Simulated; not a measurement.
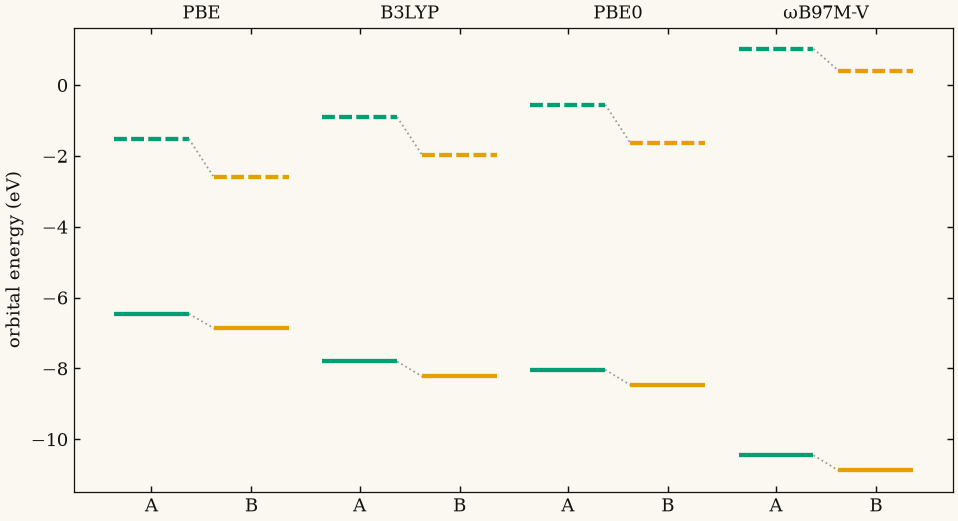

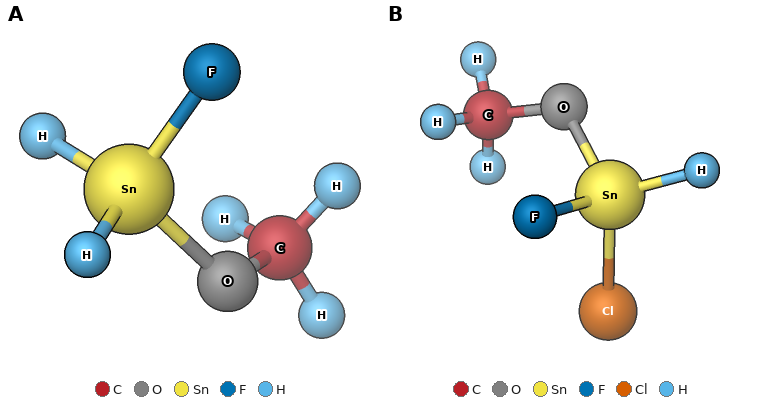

One change: A, CH₅FOSn (SMILES C[O][SnH2][F]), becomes B, CH₄ClFOSn (SMILES C[O][Sn@@H]([F])[Cl]). H on Sn is replaced by Cl. HOMO (solid) and LUMO (dashed) computed in def2-TZVPP at PBE0-D4/def2-TZVP geometries, both minima by their frequencies, gas phase. Empty levels above zero depend strongly on the basis.

What does the change do to HOMO and LUMO?

Answer. PBE: the HOMO falls by 0.41 eV, the LUMO falls by 1.08 eV, and the separation goes from 4.94 to 4.26 eV. B3LYP: the HOMO falls by 0.42 eV, the LUMO falls by 1.07 eV, and the separation goes from 6.90 to 6.25 eV. PBE0: the HOMO falls by 0.43 eV, the LUMO falls by 1.08 eV, and the separation goes from 7.49 to 6.84 eV. ωB97M-V: the HOMO falls by 0.43 eV, the LUMO falls by 0.62 eV, and the separation goes from 11.48 to 11.29 eV.

Do the functionals agree on the effect?

Answer. They agree on the direction for both levels; the HOMO shift lies between −0.43 and −0.41 eV and the LUMO shift between −1.08 and −0.62 eV, while the separations themselves differ by up to 7.0 eV between functionals.

Caveats: core potentials past krypton; spin-orbit coupling is left out, and with Sn it can shift these values; one conformer of each flexible molecule.
